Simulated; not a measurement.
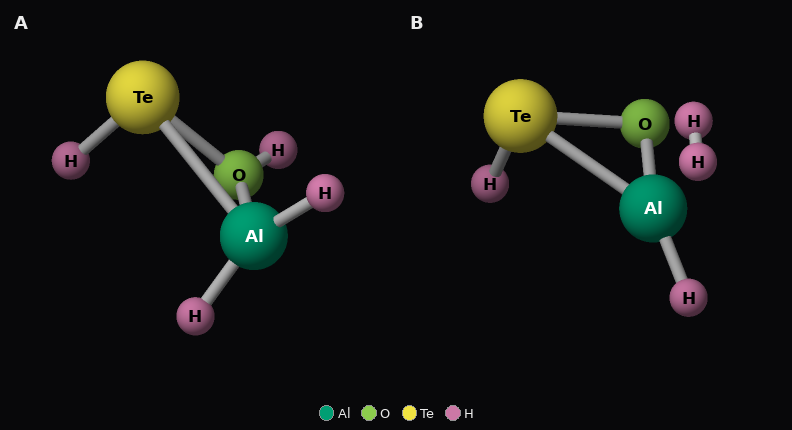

2 stationary structures of one formula. State: charge +1, singlet. Geometries: PBE0-D4/def2-TZVP. Electronic energies: RHF-CCSD(T) (frozen core)/def2-TZVPP, without zero-point energy. No frequency run is at hand to confirm each as a minimum. Each is one conformer, not always the lowest.

> Which structure is the most stable?

A is lowest (C1); B lies 12.8 kcal/mol above it (C1).

Give E(B) − E(A) in kcal/mol at these levels too: PBE-D4/def2-TZVPP; B3LYP-D4/def2-TZVPP; ωB97M-V/def2-TZVPP; RHF-CCSD(T) (frozen core)/def2-TZVPP; PBE0-D4/def2-TZVP; r2SCAN-D4/def2-TZVPP; PBE0-D4/def2-TZVPP.

```
                               level  E(B) − E(A) (kcal/mol)
                   PBE-D4/def2-TZVPP                    +9.5
                 B3LYP-D4/def2-TZVPP                   +13.6
                  ωB97M-V/def2-TZVPP                   +15.2
RHF-CCSD(T) (frozen core)/def2-TZVPP                   +12.8
                   PBE0-D4/def2-TZVP                   +12.4
                r2SCAN-D4/def2-TZVPP                   +10.0
                  PBE0-D4/def2-TZVPP                   +13.0
```

Run times: 14 timed runs behind this (inputs of 7 atoms) needed 0.7 to 19 s of wall time each (median 1.4 s), on 2 threads of AMD EPYC 9R45. Of these: PBE-D4/def2-TZVPP (2 runs), 0.7 to 0.8 s each; CCSD(T)/def2-TZVPP (2 runs), 19 s each. Each time covers all that its run computed. The hosts were shared with other jobs. The program was a development build.
